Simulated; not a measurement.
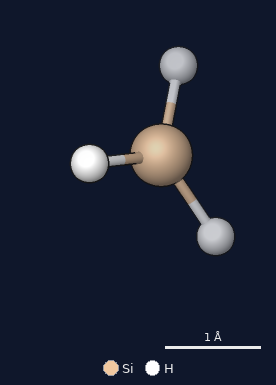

This is the input geometry for a relaxation of SiH3 (charge −1). The picture is a ball-and-stick view, seen from a free direction.

The start comes from GFN2-xTB.

All numbers below come from RKS PBE0-D4/def2-TZVPD.

Input file:
```yaml
crystal:
  periodic: [false, false, false]
  atoms:
    - {symbol: Si, position_ang: [0.000100, -0.000000, 0.000120]}
    - {symbol: H, position_ang: [0.496190, 0.495390, 0.806320]}
    - {symbol: H, position_ang: [-0.097150, -1.063990, 0.005090]}
    - {symbol: H, position_ang: [-0.399140, 0.568600, -0.811540]}
basis:
  gaussian: {orbitals: def2-TZVPD}
total_charge: -1
hamiltonian: {xc: pbe0, dispersion: d4}
relax: {f_tol: 0.005, max_steps: 150}
```

### Where does the relaxation end?

Si1 moves most after the best rigid fit: 0.62 Å. Largest moves by element: Si 0.62 Å, H 0.31 Å. Among the contacts that change: Si1–H2 1.068 → 1.546 Å. Among the angles between lasting bonds that change: H2–Si1–H3 120.0° → 94.1°. The energy falls by 243.5 kcal/mol in 6 geometry steps. Largest force component: 21 eV/Å at the start, 0.0039 eV/Å at the end.

Final geometry:

```xyz
4

Si    0.5397   -0.0507   -0.3009
H     0.4265    0.6223    1.0859
H    -0.2985   -1.2837    0.1068
H    -0.6678    0.7122   -0.8918
```

The end point in the same view:

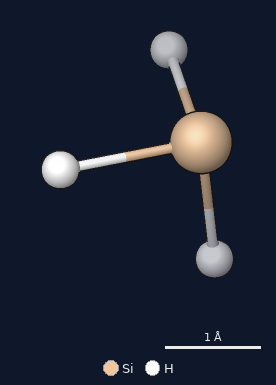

Cost: a run of the PBE0-D4/def2-TZVPD relaxation behind this (4 atoms in its input) took 6.5 s of wall time on 2 threads (processor not recorded). The program was a development build.
